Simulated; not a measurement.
## C2H8SSi: nudged elastic band

- system: C2H8SSi
- method: RKS B3LYP-D4/def2-SVP

One setting was made poor on purpose. It belongs to a series of runs on one base structure; here: band between the two ends. Figures and captions count atoms from 1; the log counts them from 0 in places.

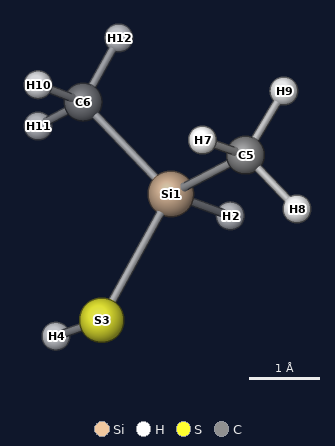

Figure 1. The starting structure (ball-and-stick view, seen at a tilt; atoms are numbered from 1 in the order of the input).

**Input file**
```yaml
crystal:
  periodic: [false, false, false]
  atoms:
    - { symbol: Si, position_ang: [-0.076077, 0.250007, -0.45328] }
    - { symbol: H, position_ang: [-0.661383, 1.45064, -1.122945] }
    - { symbol: S, position_ang: [0.437296, -1.23962, -1.949611] }
    - { symbol: H, position_ang: [-0.822139, -1.378848, -2.42596] }
    - { symbol: C, position_ang: [1.546488, 0.698589, 0.381982] }
    - { symbol: C, position_ang: [-1.322697, -0.434534, 0.779097] }
    - { symbol: H, position_ang: [1.996873, -0.18485, 0.862521] }
    - { symbol: H, position_ang: [2.270543, 1.103281, -0.342424] }
    - { symbol: H, position_ang: [1.378061, 1.461711, 1.159644] }
    - { symbol: H, position_ang: [-0.918563, -1.324735, 1.286986] }
    - { symbol: H, position_ang: [-2.261529, -0.724119, 0.280043] }
    - { symbol: H, position_ang: [-1.566875, 0.322479, 1.543746] }
basis:
  gaussian: { orbitals: def2-SVP }
hamiltonian:
  xc: b3lyp
  dispersion: d4
neb:
  order_check: false
  images: 7
  f_tol: 0.2
  max_iterations: 60
  final_atoms:
    - { symbol: Si, position_ang: [0.29418526, -0.7924844, -0.05783539] }
    - { symbol: H, position_ang: [-0.97796555, 1.38135177, -2.277328] }
    - { symbol: S, position_ang: [0.59059661, -2.21623921, -1.37741118] }
    - { symbol: H, position_ang: [-0.73372459, 0.68104021, -2.45264557] }
    - { symbol: C, position_ang: [1.55983562, 0.50525094, 0.42066133] }
    - { symbol: C, position_ang: [-1.29904704, -0.52425281, 0.89327035] }
    - { symbol: H, position_ang: [2.54366298, 0.27833237, -0.01327467] }
    - { symbol: H, position_ang: [1.22927432, 1.49059754, 0.047541] }
    - { symbol: H, position_ang: [1.64996676, 0.5853881, 1.5170453] }
    - { symbol: H, position_ang: [-1.13269545, -0.72082887, 1.96718851] }
    - { symbol: H, position_ang: [-2.09308011, -1.19225337, 0.53112234] }
    - { symbol: H, position_ang: [-1.63101083, 0.52409874, 0.80146498] }
  initial_path:
    images:
      - { positions_ang: [[-0.076077, 0.250007, -0.45328], [-0.661383, 1.45064, -1.122945], [0.437296, -1.23962, -1.949611], [-0.822139, -1.378848, -2.42596], [1.546488, 0.698589, 0.381982], [-1.322697, -0.434534, 0.779097], [1.996873, -0.18485, 0.862521], [2.270543, 1.103281, -0.342424], [1.378061, 1.461711, 1.159644], [-0.918563, -1.324735, 1.286986], [-2.261529, -0.724119, 0.280043], [-1.566875, 0.322479, 1.543746]] }
      - { positions_ang: [[-0.03484178, 0.10325763, -0.42616726], [-0.66514175, 1.27256261, -1.26191878], [0.40403488, -1.33426792, -1.94718218], [-0.74044511, -1.04345539, -2.38243894], [1.54397167, 0.68602936, 0.38142522], [-1.32961057, -0.43979041, 0.80468312], [2.08912469, -0.14303423, 0.79819981], [2.17809754, 1.17138399, -0.34199501], [1.35209142, 1.39107074, 1.19260118], [-0.97776352, -1.29928067, 1.37169038], [-2.26246127, -0.72618855, 0.30179789], [-1.55705821, 0.36171384, 1.50910357]] }
      - { positions_ang: [[0.00639344, -0.04349174, -0.39905453], [-0.6689005, 1.09448522, -1.40089256], [0.37077376, -1.42891584, -1.94475335], [-0.65875122, -0.70806278, -2.33891788], [1.54145534, 0.67346972, 0.38086844], [-1.33652413, -0.44504683, 0.83026924], [2.18137638, -0.10121847, 0.73387863], [2.08565209, 1.23948698, -0.34156602], [1.32612184, 1.32043048, 1.22555835], [-1.03696404, -1.27382633, 1.45639475], [-2.26339354, -0.7282581, 0.32355279], [-1.54724142, 0.40094869, 1.47446113]] }
      - { positions_ang: [[0.04762865, -0.1902411, -0.37194179], [-0.67265925, 0.91640782, -1.53986634], [0.33751263, -1.52356377, -1.94232453], [-0.57705733, -0.37267017, -2.29539681], [1.53893901, 0.66091008, 0.38031166], [-1.3434377, -0.45030324, 0.85585536], [2.27362807, -0.0594027, 0.66955744], [1.99320663, 1.30758997, -0.34113702], [1.30015226, 1.24979022, 1.25851553], [-1.09616455, -1.248372, 1.54109913], [-2.2643258, -0.73032765, 0.34530768], [-1.53742463, 0.44018353, 1.4398187]] }
      - { positions_ang: [[0.08886387, -0.33699047, -0.34482905], [-0.676418, 0.73833043, -1.67884012], [0.30425151, -1.61821169, -1.93989571], [-0.49536344, -0.03727756, -2.25187575], [1.53642268, 0.64835044, 0.37975488], [-1.35035127, -0.45555966, 0.88144148], [2.36587976, -0.01758694, 0.60523626], [1.90076117, 1.37569296, -0.34070803], [1.27418269, 1.17914996, 1.2914727], [-1.15536507, -1.22291767, 1.6258035], [-2.26525807, -0.7323972, 0.36706257], [-1.52760783, 0.47941838, 1.40517626]] }
      - { positions_ang: [[0.14019422, -0.45086395, -0.27308064], [-0.75180488, 0.89908577, -1.82846209], [0.37583779, -1.76771857, -1.79927457], [-0.55495373, 0.14230188, -2.30206821], [1.54227592, 0.61257557, 0.38998149], [-1.33752521, -0.47273295, 0.8843987], [2.41032556, 0.05639289, 0.45060853], [1.73288946, 1.40441911, -0.24364578], [1.3681287, 1.0307095, 1.34786585], [-1.14969767, -1.09739547, 1.71114975], [-2.22221358, -0.84736124, 0.40807751], [-1.55345858, 0.49058847, 1.25424844]] }
      - { positions_ang: [[0.19152457, -0.56473743, -0.20133222], [-0.82719177, 1.0598411, -1.97808406], [0.44742406, -1.91722545, -1.65865344], [-0.61454402, 0.32188132, -2.35226066], [1.54812915, 0.57680069, 0.4002081], [-1.32469915, -0.48990624, 0.88735592], [2.45477137, 0.13037272, 0.2959808], [1.56501775, 1.43314525, -0.14658352], [1.46207472, 0.88226903, 1.404259], [-1.14403026, -0.97187327, 1.79649601], [-2.17916909, -0.96232529, 0.44909245], [-1.57930933, 0.50175856, 1.10332062]] }
      - { positions_ang: [[0.24285491, -0.67861092, -0.1295838], [-0.90257866, 1.22059643, -2.12770603], [0.51901034, -2.06673233, -1.51803231], [-0.6741343, 0.50146077, -2.40245312], [1.55398239, 0.54102581, 0.41043472], [-1.3118731, -0.50707953, 0.89031314], [2.49921717, 0.20435254, 0.14135306], [1.39714604, 1.46187139, -0.04952126], [1.55602074, 0.73382857, 1.46065215], [-1.13836285, -0.84635107, 1.88184226], [-2.1361246, -1.07728933, 0.49010739], [-1.60516008, 0.51292865, 0.9523928]] }
      - { positions_ang: [[0.29418526, -0.7924844, -0.05783539], [-0.97796555, 1.38135177, -2.277328], [0.59059661, -2.21623921, -1.37741118], [-0.73372459, 0.68104021, -2.45264557], [1.55983562, 0.50525094, 0.42066133], [-1.29904704, -0.52425281, 0.89327035], [2.54366298, 0.27833237, -0.01327467], [1.22927432, 1.49059754, 0.047541], [1.64996676, 0.5853881, 1.5170453], [-1.13269545, -0.72082887, 1.96718851], [-2.09308011, -1.19225337, 0.53112234], [-1.63101083, 0.52409874, 0.80146498]] }
```

Hardware: 2 threads of Arm Neoverse V1, 24 GiB of memory available, shared host.

Launch command:
```bash
dft run input.yaml --threads 2 --pin off --max-ram 3072MiB --backend cpu --events-out ev --progress --plain --runs-dir out
```

**What the program printed**
```
Engine: dft, aarch64-unknown-linux-gnu
Functional definition: B3LYP
  parameter a0 = 0.2
  parameter ax = 0.72
  parameter ac = 0.81
  exchange = (1 - a0 - ax)*slater_x + ax*b88_x + a0*exact_x
  correlation = (1 - ac)*vwn_rpa_c + ac*lyp_c
1111 factors; integrals over basis functions are off by at most 2.6e-4 eV
mean field evaluation 1: about -20903.7652 eV, gradient 6.0e1 eV
mean field evaluation 2: about -20899.4759 eV, gradient 6.9e1 eV
mean field evaluation 4: about -20912.6157 eV, gradient 2.0e0 eV
mean field evaluation 8: about -20912.6321 eV, gradient 7.9e-2 eV
mean field -20912.63216655 eV, -768.5250570295 hartree, gradient 3.2e-5 eV, S^2 0.000000; 0 other end points of the search recorded, 0 dependent functions left out
the calculation of the forces begins
reference -20912.63241587 eV, -768.5250661920 hartree; 25, 25 occupied and 79, 79 virtual orbitals, 1111 factors
1114 factors; integrals over basis functions are off by at most 8.3e-4 eV
mean field evaluation 16: about -20902.5592 eV, gradient 6.0e1 eV
mean field -20911.42171261 eV, -768.4805736678 hartree, gradient 2.7e-5 eV, S^2 0.000000; 0 other end points of the search recorded, 0 dependent functions left out
[... from here on the field's lines of each further geometry are left out, up to the last ...]
NEB iter   1: max|band force component| = 3.090e0 eV/Å  barrier→ = 2.5703 eV  barrier← = 1.3635 eV  Δτ_max = 0.2000 Å  (231 SCF iters)
NEB iter   2: max|band force component| = 1.118e0 eV/Å  barrier→ = 2.3260 eV  barrier← = 1.1193 eV  Δτ_max = 0.2000 Å  (196 SCF iters)
NEB iter   3: max|band force component| = 1.402e0 eV/Å  barrier→ = 2.2956 eV  barrier← = 1.0888 eV  Δτ_max = 0.0994 Å  (185 SCF iters)
NEB iter   4: max|band force component| = 4.127e-1 eV/Å  barrier→ = 2.1800 eV  barrier← = 0.9732 eV  CI = image 4  Δτ_max = 0.0564 Å  (181 SCF iters)
NEB iter   5: max|band force component| = 3.109e-1 eV/Å  barrier→ = 2.1999 eV  barrier← = 0.9931 eV  CI = image 4  Δτ_max = 0.0724 Å  (174 SCF iters)
the calculation of the forces begins
reference -20911.40763249 eV, -768.4800562329 hartree; 25, 25 occupied and 79, 79 virtual orbitals, 1114 factors
1113 factors; integrals over basis functions are off by at most 6.2e-4 eV
mean field evaluation 448: about -20910.4348 eV, gradient 1.4e-3 eV
mean field -20910.43483080 eV, -768.4443064300 hartree, gradient 3.8e-5 eV, S^2 0.000000; 1 other end points of the search recorded, 0 dependent functions left out
the calculation of the forces begins
reference -20910.43508240 eV, -768.4443156763 hartree; 25, 25 occupied and 79, 79 virtual orbitals, 1113 factors
NEB iter   6: max|band force component| = 1.029e-1 eV/Å  barrier→ = 2.1927 eV  barrier← = 0.9860 eV  CI = image 4  Δτ_max = 0.0000 Å  (359 SCF iters)
```

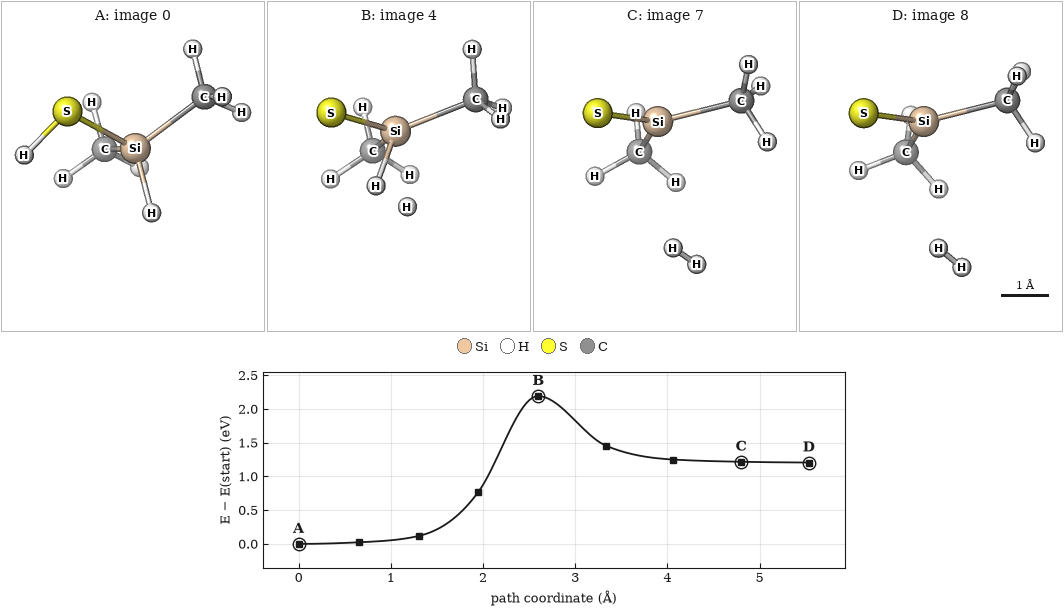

Figure 2. Images of the last band (counted from 0; ball-and-stick, seen at an oblique angle) above the energy along the path; the line is a cubic interpolation that uses the forces. The highest image is number 4, 2.193 eV above the start and 0.986 eV above the end (the climbing image); the end lies 1.207 eV above the start. The path is 5.53 Å long. The band converged in 6 iterations.

```
Total energy: -20910.85646703 eV, -768.4598012759 hartree
Atom 0 at     0.060285    -0.329837    -0.381573 Å, force    -0.003936    -0.015142    -0.019572 eV/Å
Atom 1 at    -0.637722     0.858458    -1.477847 Å, force     0.012938    -0.022490     0.001435 eV/Å
Atom 2 at     0.331087    -1.691627    -1.881357 Å, force     0.010415    -0.022089    -0.006816 eV/Å
Atom 3 at    -0.405971     0.040335    -1.974816 Å, force    -0.003061     0.062872     0.053155 eV/Å
Atom 4 at     1.504331     0.643832     0.312119 Å, force    -0.074094     0.013721    -0.021680 eV/Å
Atom 5 at    -1.365434    -0.463891     0.821786 Å, force     0.044131     0.032597     0.000182 eV/Å
Atom 6 at     2.299581    -0.072391     0.578856 Å, force     0.000719    -0.008786     0.023331 eV/Å
Atom 7 at     1.921914     1.325853    -0.444374 Å, force     0.011937    -0.029377    -0.019403 eV/Å
Atom 8 at     1.225591     1.223547     1.205779 Å, force     0.016697     0.019499    -0.004649 eV/Å
Atom 9 at    -1.088510    -1.204027     1.593588 Å, force    -0.002878    -0.009895     0.001986 eV/Å
Atom 10 at    -2.275928    -0.825242     0.322801 Å, force     0.003160    -0.011421    -0.014432 eV/Å
Atom 11 at    -1.569225     0.494990     1.324836 Å, force    -0.016028    -0.009489     0.006462 eV/Å
Dipole moment:    -0.108541     0.550675     0.565947 e Å
this run last wrote the band of iteration 6 to [file]
```

**The last band as extended XYZ (Å, eV, eV/Å)**
```
12
Properties=species:S:1:pos:R:3:forces:R:3 image=0 energy=-20913.04892
Si   -0.0761    0.2500   -0.4533   -0.0035  -0.0061   0.0017
H    -0.6614    1.4506   -1.1229   -0.0030   0.0069  -0.0022
S     0.4373   -1.2396   -1.9496    0.0035  -0.0031  -0.0023
H    -0.8221   -1.3788   -2.4260   -0.0006   0.0014   0.0017
C     1.5465    0.6986    0.3820    0.0022  -0.0001   0.0014
C    -1.3227   -0.4345    0.7791    0.0003  -0.0010   0.0006
H     1.9969   -0.1848    0.8625    0.0007   0.0002  -0.0002
H     2.2705    1.1033   -0.3424    0.0004  -0.0008   0.0002
H     1.3781    1.4617    1.1596   -0.0005   0.0010  -0.0002
H    -0.9186   -1.3247    1.2870   -0.0008   0.0010  -0.0012
H    -2.2615   -0.7241    0.2800    0.0012   0.0004   0.0004
H    -1.5669    0.3225    1.5437    0.0001   0.0002   0.0001
12
Properties=species:S:1:pos:R:3:forces:R:3 image=1 energy=-20913.02518
Si   -0.0913    0.1677   -0.4315    0.0127   0.0359  -0.0117
H    -0.6765    1.3118   -1.1949    0.0026   0.0004   0.0155
S     0.3999   -1.3877   -1.8720   -0.0313   0.0283  -0.0315
H    -0.6313   -1.0970   -2.7000    0.0060  -0.0511   0.0291
C     1.5338    0.6706    0.3708   -0.0113   0.0219   0.0158
C    -1.3414   -0.4118    0.8518    0.0026  -0.0022  -0.0118
H     2.1012   -0.2109    0.7111   -0.0216  -0.0088   0.0162
H     2.1631    1.2237   -0.3437    0.0098  -0.0193   0.0029
H     1.3530    1.3163    1.2462    0.0055   0.0069  -0.0062
H    -0.9298   -1.2211    1.4763    0.0127  -0.0048  -0.0179
H    -2.2594   -0.7874    0.3721    0.0057   0.0025  -0.0032
H    -1.6214    0.4259    1.5136    0.0064  -0.0097   0.0029
12
Properties=species:S:1:pos:R:3:forces:R:3 image=2 energy=-20912.93157
Si   -0.0891    0.0467   -0.3885   -0.0162   0.1061  -0.0007
H    -0.6799    1.1364   -1.2200   -0.0259   0.1040   0.0762
S     0.2570   -1.5226   -1.8520   -0.0149   0.0583   0.0230
H    -0.3212   -0.6942   -2.7468    0.0244  -0.2237  -0.2604
C     1.5309    0.6547    0.3502   -0.0057   0.0137   0.0035
C    -1.3666   -0.4410    0.8993    0.0065   0.0294   0.0318
H     2.2159   -0.1653    0.6195   -0.0671  -0.0218   0.0294
H     2.0429    1.2878   -0.3928    0.0354  -0.0286   0.0339
H     1.3418    1.2630    1.2500    0.0325   0.0165   0.0092
H    -1.0208   -1.2151    1.6024    0.0457  -0.0051  -0.0269
H    -2.2765   -0.8097    0.3997    0.0103  -0.0058   0.0211
H    -1.6344    0.4594    1.4787   -0.0250  -0.0429   0.0599
12
Properties=species:S:1:pos:R:3:forces:R:3 image=3 energy=-20912.27593
Si   -0.0295   -0.1010   -0.3745   -0.2795   0.7060   0.0158
H    -0.6300    0.9469   -1.2978    0.0227   0.2908   0.6374
S     0.2562   -1.5491   -1.9294   -0.1705   0.3504  -0.1667
H    -0.3208   -0.3513   -2.3235    0.2641  -1.1877  -1.0803
C     1.5323    0.6402    0.3352    0.0350  -0.0093   0.0384
C    -1.3711   -0.4744    0.8643    0.0169  -0.0232   0.1237
H     2.2997   -0.1020    0.5975   -0.0055  -0.0495   0.0797
H     1.9536    1.3153   -0.4260    0.0829  -0.0071   0.0542
H     1.2725    1.2320    1.2265    0.1152   0.0616   0.0632
H    -1.0915   -1.2209    1.6204    0.0073  -0.0588   0.0762
H    -2.2764   -0.8174    0.3403    0.0098  -0.0097   0.0366
H    -1.5950    0.4816    1.3670   -0.0985  -0.0635   0.1218
12
Properties=species:S:1:pos:R:3:forces:R:3 image=4 energy=-20910.85621
Si    0.0603   -0.3298   -0.3816   -0.0039  -0.0151  -0.0196
H    -0.6377    0.8585   -1.4778    0.0129  -0.0225   0.0014
S     0.3311   -1.6916   -1.8814    0.0104  -0.0221  -0.0068
H    -0.4060    0.0403   -1.9748   -0.0031   0.0629   0.0532
C     1.5043    0.6438    0.3121   -0.0741   0.0137  -0.0217
C    -1.3654   -0.4639    0.8218    0.0441   0.0326   0.0002
H     2.2996   -0.0724    0.5789    0.0007  -0.0088   0.0233
H     1.9219    1.3259   -0.4444    0.0119  -0.0294  -0.0194
H     1.2256    1.2235    1.2058    0.0167   0.0195  -0.0046
H    -1.0885   -1.2040    1.5936   -0.0029  -0.0099   0.0020
H    -2.2759   -0.8252    0.3228    0.0032  -0.0114  -0.0144
H    -1.5692    0.4950    1.3248   -0.0160  -0.0095   0.0065
12
Properties=species:S:1:pos:R:3:forces:R:3 image=5 energy=-20911.59207
Si    0.1867   -0.5923   -0.2736    0.1142  -0.2277   0.0380
H    -0.7811    1.0674   -1.6512   -0.1122   0.1945  -0.1548
S     0.4786   -1.9537   -1.6700    0.1147  -0.1927   0.1667
H    -0.5801    0.4110   -2.0061   -0.1458   0.3510  -0.0078
C     1.5076    0.6131    0.3073    0.0389  -0.0008  -0.0058
C    -1.3355   -0.5023    0.8178    0.0385  -0.0215   0.0926
H     2.3877    0.0064    0.5842    0.0070   0.0851   0.0149
H     1.8333    1.2954   -0.4986   -0.0721  -0.1143   0.0304
H     1.1955    1.2141    1.1780    0.0104  -0.0533  -0.0550
H    -1.1353   -1.1904    1.6622   -0.0723   0.0449  -0.0135
H    -2.2369   -0.8669    0.3033    0.0390  -0.0126  -0.0150
H    -1.5205    0.4981    1.2466    0.0397  -0.0526  -0.0906
12
Properties=species:S:1:pos:R:3:forces:R:3 image=6 energy=-20911.79835
Si    0.2764   -0.7398   -0.1347    0.0058  -0.0024   0.0266
H    -0.9533    1.3120   -1.8763   -0.0249   0.0506  -0.0210
S     0.5921   -2.1489   -1.4655    0.0191  -0.0292   0.0173
H    -0.7394    0.6520   -2.1914   -0.0182   0.0277  -0.0256
C     1.5472    0.5561    0.3467    0.0295   0.0027  -0.0276
C    -1.3082   -0.5426    0.8477    0.0096  -0.0036   0.0327
H     2.5241    0.0767    0.5176   -0.0033   0.0140   0.0043
H     1.6817    1.2632   -0.4910   -0.0225  -0.0268   0.0296
H     1.2543    1.1280    1.2411    0.0116  -0.0204  -0.0006
H    -1.1993   -1.0950    1.7989   -0.0124   0.0158  -0.0042
H    -2.1631   -0.9726    0.3067    0.0019  -0.0128   0.0025
H    -1.5126    0.5110    1.0999    0.0036  -0.0157  -0.0340
12
Properties=species:S:1:pos:R:3:forces:R:3 image=7 energy=-20911.83123
Si    0.3060   -0.7892   -0.0748   -0.0002  -0.0037   0.0024
H    -1.0251    1.3847   -2.0952    0.0003   0.0004  -0.0029
S     0.6234   -2.2255   -1.3756    0.0037  -0.0021   0.0083
H    -0.7899    0.7012   -2.3359   -0.0046   0.0100  -0.0075
C     1.5690    0.5153    0.3953    0.0036   0.0096  -0.0124
C    -1.2977   -0.5313    0.8608    0.0052   0.0017   0.0059
H     2.5930    0.1374    0.2616   -0.0024  -0.0039  -0.0064
H     1.4447    1.3847   -0.2749   -0.0112  -0.0031   0.0157
H     1.4324    0.8699    1.4294    0.0070  -0.0103   0.0083
H    -1.1771   -0.8975    1.8959    0.0008   0.0077  -0.0001
H    -2.1210   -1.0884    0.3924   -0.0001  -0.0057   0.0011
H    -1.5578    0.5385    0.9208   -0.0021  -0.0006  -0.0125
12
Properties=species:S:1:pos:R:3:forces:R:3 image=8 energy=-20911.84218
Si    0.2942   -0.7925   -0.0578   -0.0022   0.0073  -0.0028
H    -0.9780    1.3814   -2.2773    0.0025  -0.0052  -0.0021
S     0.5906   -2.2162   -1.3774    0.0013  -0.0016   0.0133
H    -0.7337    0.6810   -2.4526   -0.0041   0.0125   0.0030
C     1.5598    0.5053    0.4207   -0.0030  -0.0044  -0.0084
C    -1.2990   -0.5243    0.8933    0.0040  -0.0057   0.0041
H     2.5437    0.2783   -0.0133   -0.0034  -0.0027  -0.0004
H     1.2293    1.4906    0.0475    0.0018   0.0024   0.0058
H     1.6500    0.5854    1.5170    0.0024  -0.0025  -0.0016
H    -1.1327   -0.7208    1.9672   -0.0027   0.0077  -0.0108
H    -2.0931   -1.1923    0.5311    0.0058   0.0025   0.0001
H    -1.6310    0.5241    0.8015   -0.0025  -0.0103  -0.0003
```

**Summary**

| quantity | value |
| --- | --- |
| outcome | converged |
| highest image above the start | 2.193 eV |
| highest image above the end | 0.986 eV |
| wall time | 2.1 min (CPU time 4 min) |
| peak memory | 0.22 GiB |

**Notes**

A deliberately poor setting: loose force. Whether the highest image is a saddle point, and of what order, was not checked.
